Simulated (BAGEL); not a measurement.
# HF/STO-3G (density fitting with cc-pvqz-jkfit) run of CH5FGeO (SMILES [CH3][GeH]([OH])[F])

Aim: the energy change on altering one bond length of CH5FGeO at HF/STO-3G (density fitting with cc-pvqz-jkfit), from 2 runs. 

Program for the calculation: BAGEL 1.2.2.

2 further runs of the same task are left out: 1 that didn't finish, 1 set aside as unsound or not needed.

## (1) The structure to begin with

The species is CH5FGeO (9 atoms), meant as a singlet with charge 0. SMILES: `[CH3][GeH]([OH])[F]`. The shape is that of a PBE0-D4/def2-TZVP optimisation. This is one conformer, not always the lowest.

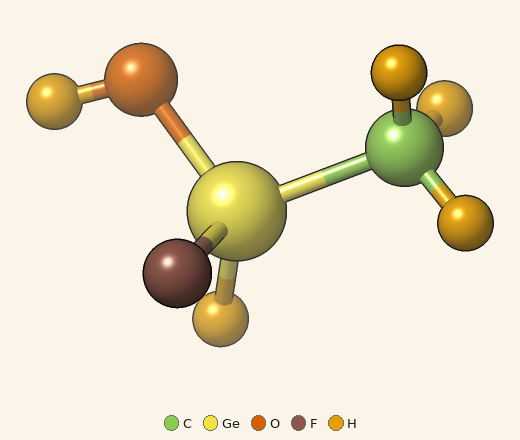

Viewed from a chosen angle; carbon green, germanium yellow, oxygen orange, fluorine brown, hydrogen amber.

## (2) A single-point energy at HF/STO-3G (density fitting with cc-pvqz-jkfit)

input.json reads:

```json
{ "bagel": [

{
  "title": "molecule",
  "basis": "sto-3g",
  "df_basis": "cc-pvqz-jkfit",
  "angstrom": true,
  "geometry": [
    { "atom": "C", "xyz": [   -0.669000,    0.976900,   -0.584200 ] },
    { "atom": "Ge", "xyz": [    0.088300,   -0.643700,    0.121500 ] },
    { "atom": "O", "xyz": [    1.270000,   -0.170700,    1.345500 ] },
    { "atom": "F", "xyz": [    0.974400,   -1.438600,   -1.153800 ] },
    { "atom": "H", "xyz": [    0.138900,    1.624900,   -0.924600 ] },
    { "atom": "H", "xyz": [   -1.237900,    1.493500,    0.189700 ] },
    { "atom": "H", "xyz": [   -1.327100,    0.751300,   -1.423500 ] },
    { "atom": "H", "xyz": [   -0.865500,   -1.725100,    0.656800 ] },
    { "atom": "H", "xyz": [    1.716500,   -0.914700,    1.755500 ] }
  ]
},
{
  "title": "hf"
},
{
  "title": "print",
  "file": "orbitals.molden",
  "orbitals": true
}

]}
```

Launch:

```bash
BAGEL_NUM_THREADS=1 BAGEL input.json > input.out
```

Standard output:

```text
* using 1 threads per process

  ===============================================================
  ===============================================================

  *** Geometry ***

  { "atom" : "C", "xyz" : [     -1.264227,      1.846073,     -1.103978 ] },
  { "atom" : "Ge", "xyz" : [      0.166863,     -1.216417,      0.229602 ] },
  { "atom" : "O", "xyz" : [      2.399952,     -0.322576,      2.542627 ] },
  { "atom" : "F", "xyz" : [      1.841349,     -2.718560,     -2.180366 ] },
  { "atom" : "H", "xyz" : [      0.262483,      3.070616,     -1.747241 ] },
  { "atom" : "H", "xyz" : [     -2.339292,      2.822306,      0.358481 ] },
  { "atom" : "H", "xyz" : [     -2.507856,      1.419751,     -2.690025 ] },
  { "atom" : "H", "xyz" : [     -1.635558,     -3.259967,      1.241172 ] },
  { "atom" : "H", "xyz" : [      3.243715,     -1.728532,      3.317414 ] },

  Number of auxiliary basis functions:      791

  Since a DF basis is specified, we compute 2- and 3-index integrals:
    o Being stored without compression. Storage requirement is 0.009 GB

  Number of basis functions:       38
  Number of electrons      :       60

    * METHOD: MOLECULE                             0.42

  *** RHF ***

  === Nuclear Repulsion ===
   316.9900084177

      * DIIS with orbital gradients will be used.

  === RHF iteration (sto-3g) ===
      0      -2263.88017102          0.01295571           0.05
      1      -2263.97527976          0.00292966           0.04
      2      -2263.98036026          0.00080400           0.04
      3      -2263.98101423          0.00017696           0.04
      4      -2263.98104706          0.00004211           0.04
      5      -2263.98104903          0.00000494           0.04
      6      -2263.98104905          0.00000161           0.04
      7      -2263.98104905          0.00000057           0.04
      8      -2263.98104905          0.00000013           0.04
      9      -2263.98104905          0.00000003           0.04
     10      -2263.98104905          0.00000001           0.04
    * SCF iteration converged.

    * Permanent dipole moment:
           (    0.460457,     0.188297,    -0.226872) a.u.

    * METHOD: HF                                   0.61

    * METHOD: PRINT                                0.00

  ===============================================================
```

Run time: 1.3 s. Hardware: 1 thread of Intel Xeon 6975P-C (Granite Rapids), shared host; peak memory 0.098 GiB.

## (3) The distorted shape, same level

job.json reads:

```json
{ "bagel" : [

{
  "title" : "molecule",
  "basis" : "sto-3g",
  "df_basis" : "cc-pvqz-jkfit",
  "angstrom" : true,
  "geometry" : [
    { "atom" : "C", "xyz" : [   -1.377892,    1.612831,    0.436057 ] },
    { "atom" : "Ge", "xyz" : [   -0.620592,   -0.007769,    1.141757 ] },
    { "atom" : "O", "xyz" : [    0.561108,    0.465231,    2.365757 ] },
    { "atom" : "F", "xyz" : [    0.974400,   -1.438600,   -1.153800 ] },
    { "atom" : "H", "xyz" : [   -0.569992,    2.260831,    0.095657 ] },
    { "atom" : "H", "xyz" : [   -1.946792,    2.129431,    1.209957 ] },
    { "atom" : "H", "xyz" : [   -2.035992,    1.387231,   -0.403243 ] },
    { "atom" : "H", "xyz" : [   -1.574392,   -1.089169,    1.677057 ] },
    { "atom" : "H", "xyz" : [    1.007608,   -0.278769,    2.775757 ] }
  ]
},
{
  "title" : "hf"
},
{
  "title" : "print",
  "file" : "orbitals.molden",
  "orbitals" : true
}

]}
```

Launch:

```bash
BAGEL_NUM_THREADS=1 BAGEL job.json > job.out
```

Standard output:

```text
* using 1 threads per process

  ===============================================================
  ===============================================================

  *** Geometry ***

  { "atom" : "C", "xyz" : [     -2.603839,      3.047809,      0.824028 ] },
  { "atom" : "Ge", "xyz" : [     -1.172749,     -0.014681,      2.157608 ] },
  { "atom" : "O", "xyz" : [      1.060340,      0.879159,      4.470633 ] },
  { "atom" : "F", "xyz" : [      1.841349,     -2.718560,     -2.180366 ] },
  { "atom" : "H", "xyz" : [     -1.077129,      4.272351,      0.180766 ] },
  { "atom" : "H", "xyz" : [     -3.678904,      4.024041,      2.286487 ] },
  { "atom" : "H", "xyz" : [     -3.847467,      2.621487,     -0.762019 ] },
  { "atom" : "H", "xyz" : [     -2.975170,     -2.058231,      3.169178 ] },
  { "atom" : "H", "xyz" : [      1.904103,     -0.526797,      5.245421 ] },

  Number of auxiliary basis functions:      791

  Since a DF basis is specified, we compute 2- and 3-index integrals:
    o Being stored without compression. Storage requirement is 0.009 GB

  Number of basis functions:       38
  Number of electrons      :       60

    * METHOD: MOLECULE                             0.42

  *** RHF ***

  === Nuclear Repulsion ===
   269.3616385219

      * DIIS with orbital gradients will be used.

  === RHF iteration (sto-3g) ===
      0      -2263.45013453          0.01120281           0.05
      1      -2263.27731304          0.01395614           0.04
      2      -2263.63278986          0.00682322           0.04
      3      -2263.67482907          0.00235903           0.05
      4      -2263.67799962          0.00140283           0.04
      5      -2263.67874261          0.00096829           0.04
      6      -2263.67938900          0.00023401           0.04
      7      -2263.67942810          0.00002433           0.05
      8      -2263.67942891          0.00001164           0.04
      9      -2263.67942917          0.00000878           0.05
     10      -2263.67942944          0.00000696           0.04
     11      -2263.67942974          0.00000445           0.04
     12      -2263.67942992          0.00000129           0.05
     13      -2263.67942993          0.00000088           0.04
     14      -2263.67942993          0.00000021           0.04
     15      -2263.67942993          0.00000006           0.04
     16      -2263.67942993          0.00000002           0.04
     17      -2263.67942993          0.00000001           0.05
     18      -2263.67942993          0.00000001           0.04
    * SCF iteration converged.

    * Permanent dipole moment:
           (    0.772071,    -0.179678,    -0.853408) a.u.

    * METHOD: HF                                   0.96

    * METHOD: PRINT                                0.00

  ===============================================================
```

Wall time 1.6 s (1 thread of Intel Xeon 6975P-C (Granite Rapids), shared host); peak memory 0.099 GiB.

## (4) Results

Level: HF/STO-3G (density fitting with cc-pvqz-jkfit).

```
                                                          quantity           value
                                         first shape: total energy  -2263.98105 Eh
                                        first shape: dipole moment          1.39 D
                                          first shape: HOMO energy        -9.36 eV
                                          first shape: LUMO energy        11.73 eV
                                        first shape: HOMO–LUMO gap        21.09 eV
                                     distorted shape: total energy  -2263.67943 Eh
                                    distorted shape: dipole moment          2.96 D
                                      distorted shape: HOMO energy        -4.13 eV
                                      distorted shape: LUMO energy         2.83 eV
                                    distorted shape: HOMO–LUMO gap         6.96 eV
energy change with the Ge2–F4 bond stretched from 1.745 to 3.140 Å        8.207 eV
```

One bond (distorted shape) is far stretched, which a spin-restricted single reference describes badly; a broken-symmetry solution may lie lower. With the Ge2–F4 bond stretched from 1.745 to 3.140 Å the energy rises by 8.21 eV (189 kcal/mol). The first shape isn't relaxed at this level, so the change isn't measured from a minimum. A restricted reference can't describe the breaking bond well at this length. The minimal basis adds a large error of its own.
